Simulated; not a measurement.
## Run report: PaH, single-point calculation

The run: single-point calculation of PaH (2 atoms in the cell). Method and program: DFT, r2SCAN, dispersion d4, paw_fr, spin-orbit coupling.

The structure was built on a prototype by a generator; it need not be a known phase. The run did not end well.

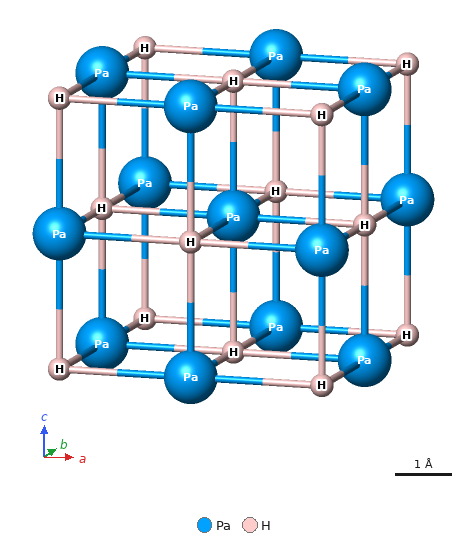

**Figure 1.** The input geometry (ball-and-stick view of the cell 4 times as large as that of the calculation, set on its symmetry axes, seen slightly off an axis). Near neighbours in the crystal (not all of them lie inside the picture): Pa has 6 H at 2.47 Å; H has 6 Pa at 2.47 Å.

Input
```yaml
crystal:
  lattice:
    - [0.0, 2.46575064, 2.46575064]
    - [2.46575064, 0.0, 2.46575064]
    - [2.46575064, 2.46575064, 0.0]
  atoms:
    - { symbol: Pa, position: [0.5, 0.5, 0.5], spin: 2.0, spin_axis: [0, 0, 1] }
    - { symbol: H, position: [0.0, 0.0, 0.0] }
basis:
  ecutwfc: 500
  ecutrho_ratio: 4
kpoints:
  mp_grid: { grid: [12, 12, 12] }
hamiltonian:
  xc: r2scan
  pseudopotentials: { kind: paw_fr }
  dispersion: d4
scf:
  occupations: { method: gaussian, width: 0.05 }
output:
  forces: true
  stress: true
magnetization:
  noncollinear: true
  spin_orbit: true
```

Run on 2 threads of Arm Neoverse V1, 24 GiB of memory available, shared host.

Launched with:
```bash
dft run input.yaml --threads 2 --pin off --max-ram 3072MiB --backend cpu --events-out ev --progress --plain --runs-dir out
```

What the program printed
```
band count auto-derived: 34, from the close of a first SCF at 22 (N_el = 14.0; filled up to band 14; 22 by the electrons, moments and atoms)
Engine: dft, aarch64-unknown-linux-gnu
Pseudopotentials: kind: paw_fr
Pseudopotential: Pa, paw_fr, valence charge 13, recommended cutoff 500 eV (meta_gga), Pa.paw#standard-fr
Pseudopotential: H, paw_fr, valence charge 1, recommended cutoff 500 eV (meta_gga), H.paw#standard-fr
Functional definition: r2SCAN
  parameter k0 = 0.174
  parameter k1 = 0.065
  parameter a1 = 4.9479
  exchange = r2scan_x(k0 = k0, k1 = k1, a1 = a1)
  correlation = r2scan_c
Crystal: 2 atoms, lattice volume = 29.983 Å³
Basis set: ecut = 500 eV, 749 PW (Γ), exchange–correlation on 108×108×108 points (64 copies of the dense FFT grid, shifted against one another)
Bands: 22, of which v1, the nominal top of the filled ones, is band 14 counted from 1 (13 counted from 0)
Symmetry: 8 space group operations + 8 with time reversal
Magnetic group: BNS 139.537 (UNI 1197), of the structure as read, at distance tolerance 3.1e-5 Å
k-points: 163 of 1728 (time reversal used)
Projection manifold: j_resolved (fully-relativistic pseudo-atomic orbitals)
Non-local potential: Pa, projectors of the file, l = 0: 3, l = 1: 4, l = 2: 4, l = 3: 6
Non-local potential: H, projectors of the file, l = 0: 2, l = 1: 2
PAW form: soft (Blöchl's): semilocal exchange-correlation on the pseudo side does not see the compensation charge
PAW frozen core: Pa, regenerated for the run's functional (the file was generated under x = pbe(κ = 0.804, μ = 0.2195149727645171), c = pbe(β = 0.06672455060314922))
PAW one-centre angular grid: Pa, 2702 points (default); XC on 224 Gauss nodes
PAW one-centre angular grid: H, 302 points (default); XC on 160 Gauss nodes
Initial density: superposition of atomic densities (chi_scale 0.1, normalization cell)
Starting moments: Σ|m| = 2 μB on 1 of 2 sites
Initial wavefunctions: pseudopotential atomic-orbital guess
Functional: x = r2scan, c = r2scan; τ floored in thin density (d = 2e-4 eV/Å³)
SCF iter   1: F=—  HF=-13643.780475 eV  |F-HF|=—  |Δ(HF+E_count)|=         —  Δρ=8.69e-2  dr2=2.99e0  dr2_τ=1.34e-2  dr2_m=3.38e-1  ethr=3.10e-3  |M|=8.65e-1 ∫|m|=8.75e-1 μB  |m|>n=0.0e0 m-floor=0.0e0 τ_xc=0.0e0  β_m=1.00  ⟨swp⟩=4.2  Hψ=19089  notcnv=0
preconditioner: auto → none  [metal: Δε(μ)=0.002 eV  Ē_g=10.203 eV  σ=0.050 eV  W_gap=0.03  n_scr=8 (ndim 8)  ℏωp=21.4 eV  f_vac=0.000  D(μ)=2.10/eV (n_scr^D=14)  sad-step TF]
SCF iter   2: F=—  HF=-13643.708687 eV  |F-HF|=—  |Δ(HF+E_count)|=   7.18e-2  Δρ=5.65e-2  dr2=1.26e0  dr2_τ=1.64e-2  dr2_m=1.16e-2  ethr=3.10e-3  |M|=5.09e-1 ∫|m|=5.20e-1 μB  |m|>n=0.0e0 m-floor=0.0e0 τ_xc=4.2e-4  β_m=1.00  ⟨swp⟩=2.6  Hψ=8020  notcnv=0  defer=305  κ⁻¹=1.0e0(r=1)
SCF iter   3: F=—  HF=-13643.428176 eV  |F-HF|=—  |Δ(HF+E_count)|=   2.81e-1  Δρ=2.18e-2  dr2=1.19e-1  dr2_τ=8.99e-3  dr2_m=5.73e-3  ethr=3.10e-3  |M|=4.15e-1 ∫|m|=4.26e-1 μB  |m|>n=0.0e0 m-floor=0.0e0 τ_xc=4.2e-4  β_m=1.00  ⟨swp⟩=4.4  Hψ=8742  notcnv=0  defer=287  κ⁻¹=2.6e-3(r=2)
SCF iter   4: F=—  HF=-13643.491614 eV  |F-HF|=—  |Δ(HF+E_count)|=   6.34e-2  Δρ=1.60e-2  dr2=1.00e-1  dr2_τ=2.00e-3  dr2_m=2.68e-3  ethr=8.47e-4  |M|=3.41e-1 ∫|m|=3.48e-1 μB  |m|>n=0.0e0 m-floor=0.0e0 τ_xc=4.3e-4  β_m=1.00  ⟨swp⟩=3.3  Hψ=8801  notcnv=0  defer=289  κ⁻¹=1.3e-3(r=3)
SCF iter   5: F=—  HF=-13643.478439 eV  |F-HF|=—  |Δ(HF+E_count)|=   1.32e-2  Δρ=4.38e-3  dr2=5.95e-3  dr2_τ=1.36e-3  dr2_m=8.54e-5  ethr=7.15e-4  |M|=3.13e-1 ∫|m|=3.19e-1 μB  |m|>n=0.0e0 m-floor=0.0e0 τ_xc=4.0e-4  β_m=1.00  ⟨swp⟩=3.0  Hψ=5721  notcnv=0  defer=286  κ⁻¹=9.5e-5(r=4)
SCF iter   6: F=—  HF=-13643.482232 eV  |F-HF|=—  |Δ(HF+E_count)|=   3.79e-3  Δρ=4.46e-3  dr2=6.69e-3  dr2_τ=1.69e-4  dr2_m=2.01e-4  ethr=4.25e-5  |M|=2.87e-1 ∫|m|=2.91e-1 μB  |m|>n=0.0e0 m-floor=0.0e0 τ_xc=3.8e-4  β_m=1.20  ⟨swp⟩=2.5  Hψ=5967  notcnv=0  defer=288
Mixer restart at iter 6: flushing history
spin-set hold released at iteration 6 (site moments contracting): the magnetisation degrees of freedom join the quasi-Newton model from the next iteration; the mixer history was flushed
SCF iter   7: F=—  HF=-13643.481696 eV  |F-HF|=—  |Δ(HF+E_count)|=   5.35e-4  Δρ=1.26e-3  dr2=3.37e-4  dr2_τ=1.24e-4  dr2_m=5.52e-5  ethr=4.25e-5  |M|=2.63e-1 ∫|m|=2.67e-1 μB  |m|>n=0.0e0 m-floor=0.0e0 τ_xc=3.5e-4  β_m=1.20  ⟨swp⟩=2.9  Hψ=6453  notcnv=0  defer=287  κ⁻¹=1.0e0(r=1)
SCF iter   8: F=—  HF=-13643.482457 eV  |F-HF|=—  |Δ(HF+E_count)|=   7.61e-4  Δρ=1.22e-3  dr2=1.50e-4  dr2_τ=8.37e-6  dr2_m=1.03e-4  ethr=2.41e-6  |M|=2.43e-1 ∫|m|=2.47e-1 μB  |m|>n=0.0e0 m-floor=0.0e0 τ_xc=3.1e-4  β_m=1.20  ⟨swp⟩=2.3  Hψ=5288  notcnv=0  defer=287  κ⁻¹=2.2e-2(r=2)
SCF iter   9: F=—  HF=-13643.483098 eV  |F-HF|=—  |Δ(HF+E_count)|=   6.41e-4  Δρ=9.83e-4  dr2=7.86e-5  dr2_τ=6.48e-6  dr2_m=6.67e-5  ethr=1.07e-6  |M|=2.23e-1 ∫|m|=2.26e-1 μB  |m|>n=0.0e0 m-floor=0.0e0 τ_xc=2.8e-4  β_m=1.20  ⟨swp⟩=2.1  Hψ=5256  notcnv=0  defer=286  κ⁻¹=1.8e-3(r=3)
SCF iter  10: F=—  HF=-13643.484837 eV  |F-HF|=—  |Δ(HF+E_count)|=   1.74e-3  Δρ=8.02e-4  dr2=2.59e-6  dr2_τ=3.11e-6  dr2_m=4.53e-5  ethr=5.61e-7  |M|=1.49e-1 ∫|m|=1.51e-1 μB  |m|>n=0.0e0 m-floor=0.0e0 τ_xc=1.7e-4  β_m=1.20  ⟨swp⟩=3.1  Hψ=7788  notcnv=0  defer=287  κ⁻¹=3.0e-4(r=4)
SCF iter  11: F=—  HF=-13643.484835 eV  |F-HF|=—  |Δ(HF+E_count)|=   2.78e-6  Δρ=8.03e-4  dr2=2.62e-6  dr2_τ=2.84e-6  dr2_m=4.55e-5  ethr=1.85e-8  |M|=1.50e-1 ∫|m|=1.51e-1 μB  |m|>n=0.0e0 m-floor=0.0e0 τ_xc=1.7e-4  β_m=1.20  ⟨swp⟩=1.3  Hψ=3834  notcnv=0  defer=285  κ⁻¹=3.9e-7(r=5)
SCF iter  12: F=—  HF=-13643.484838 eV  |F-HF|=—  |Δ(HF+E_count)|=   3.59e-6  Δρ=8.11e-4  dr2=2.36e-6  dr2_τ=2.59e-6  dr2_m=4.63e-5  ethr=1.85e-8  |M|=1.50e-1 ∫|m|=1.52e-1 μB  |m|>n=0.0e0 m-floor=0.0e0 τ_xc=1.7e-4  β_m=1.20  ⟨swp⟩=1.9  Hψ=4287  notcnv=0  defer=285  κ⁻¹=1.0e-5(r=6)
SCF iter  13: F=—  HF=-13643.484928 eV  |F-HF|=—  |Δ(HF+E_count)|=   8.99e-5  Δρ=1.01e-3  dr2=2.63e-6  dr2_τ=3.34e-6  dr2_m=7.16e-5  ethr=1.69e-8  |M|=1.52e-1 ∫|m|=1.54e-1 μB  |m|>n=0.0e0 m-floor=0.0e0 τ_xc=1.7e-4  β_m=1.20  ⟨swp⟩=2.0  Hψ=5606  notcnv=0  defer=285  κ⁻¹=4.4e-6(r=7)
SCF iter  14: F=—  HF=-13643.484861 eV  |F-HF|=—  |Δ(HF+E_count)|=   6.66e-5  Δρ=7.97e-4  dr2=2.39e-6  dr2_τ=2.27e-6  dr2_m=4.46e-5  ethr=1.69e-8  |M|=1.47e-1 ∫|m|=1.49e-1 μB  |m|>n=0.0e0 m-floor=0.0e0 τ_xc=1.6e-4  β_m=1.20  ⟨swp⟩=2.1  Hψ=5694  notcnv=0  defer=285  κ⁻¹=3.2e-6(r=8)
SCF iter  15: F=—  HF=-13643.484974 eV  |F-HF|=—  |Δ(HF+E_count)|=   1.12e-4  Δρ=7.52e-4  dr2=2.32e-6  dr2_τ=2.01e-6  dr2_m=3.97e-5  ethr=1.69e-8  |M|=1.39e-1 ∫|m|=1.40e-1 μB  |m|>n=0.0e0 m-floor=0.0e0 τ_xc=1.4e-4  β_m=1.20  ⟨swp⟩=2.2  Hψ=5724  notcnv=0  defer=285  κ⁻¹=6.5e-5(r=8)
SCF iter  16: F=—  HF=-13643.485173 eV  |F-HF|=—  |Δ(HF+E_count)|=   1.99e-4  Δρ=5.14e-4  dr2=2.54e-6  dr2_τ=1.03e-6  dr2_m=1.87e-5  ethr=1.66e-8  |M|=1.15e-1 ∫|m|=1.16e-1 μB  |m|>n=0.0e0 m-floor=0.0e0 τ_xc=9.7e-5  β_m=1.20  ⟨swp⟩=3.1  Hψ=6680  notcnv=0  defer=284  κ⁻¹=1.8e-4(r=8)
SCF iter  17: F=—  HF=-13643.485593 eV  |F-HF|=—  |Δ(HF+E_count)|=   4.20e-4  Δρ=2.94e-4  dr2=6.42e-7  dr2_τ=3.44e-7  dr2_m=5.94e-6  ethr=1.66e-8  |M|=4.83e-2 ∫|m|=4.88e-2 μB  |m|>n=0.0e0 m-floor=0.0e0 τ_xc=1.4e-5  β_m=1.20  ⟨swp⟩=3.3  Hψ=9469  notcnv=0  defer=284  κ⁻¹=1.8e-4(r=8)
SCF iter  18: F=—  HF=-13643.485633 eV  |F-HF|=—  |Δ(HF+E_count)|=   4.03e-5  Δρ=6.30e-5  dr2=3.32e-7  dr2_τ=9.43e-8  dr2_m=2.28e-7  ethr=4.59e-9  |M|=1.39e-2 ∫|m|=1.40e-2 μB  |m|>n=0.0e0 m-floor=0.0e0 τ_xc=1.7e-6  β_m=1.20  ⟨swp⟩=3.2  Hψ=8677  notcnv=0  defer=281  κ⁻¹=5.9e-4(r=8)
SCF iter  19: F=—  HF=-13643.485633 eV  |F-HF|=—  |Δ(HF+E_count)|=   4.71e-7  Δρ=3.39e-5  dr2=9.19e-8  dr2_τ=1.05e-8  dr2_m=2.31e-8  ethr=7.14e-10  |M|=8.24e-3 ∫|m|=8.30e-3 μB  |m|>n=0.0e0 m-floor=0.0e0 τ_xc=5.3e-7  β_m=1.20  ⟨swp⟩=10.4  Hψ=23401  notcnv=0  κ⁻¹=5.8e-4(r=8)
SCF iter  20: F=—  HF=-13643.485633 eV  |F-HF|=—  |Δ(HF+E_count)|=   1.04e-7  Δρ=2.03e-5  dr2=2.21e-8  dr2_τ=1.62e-9  dr2_m=3.27e-8  ethr=6.56e-10  |M|=9.01e-3 ∫|m|=9.08e-3 μB  |m|>n=0.0e0 m-floor=0.0e0 τ_xc=6.4e-7  β_m=1.20  ⟨swp⟩=5.8  Hψ=15193  notcnv=0  κ⁻¹=5.8e-4(r=8)
```

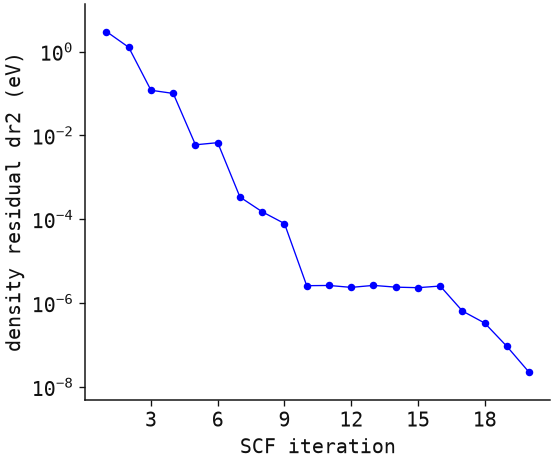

**Figure 2.** Convergence of the self-consistent field: density residual dr2 against the SCF iteration. The run ended after 20 iterations.

```
Error: SIGTERM received: cancelled by the caller after 20 completed SCF iterations
```

Outcome

| quantity | value |
| --- | --- |
| outcome | stopped at the time limit |
| space group (tolerance 0.01 Å) | Fm-3m (225) |
| wall time | 79 s (CPU time 2.6 min) |
| peak memory | 0.73 GiB |

Settings chosen away from the usual ones: hamiltonian.pseudopotentials = {"kind": "paw_fr"}, magnetization = {"noncollinear": true, "spin_orbit": true}, hamiltonian.dispersion = "d4". The run was cut off by its time limit, so the output is incomplete. The program warns: cancelled by the caller after 20 completed SCF iterations.
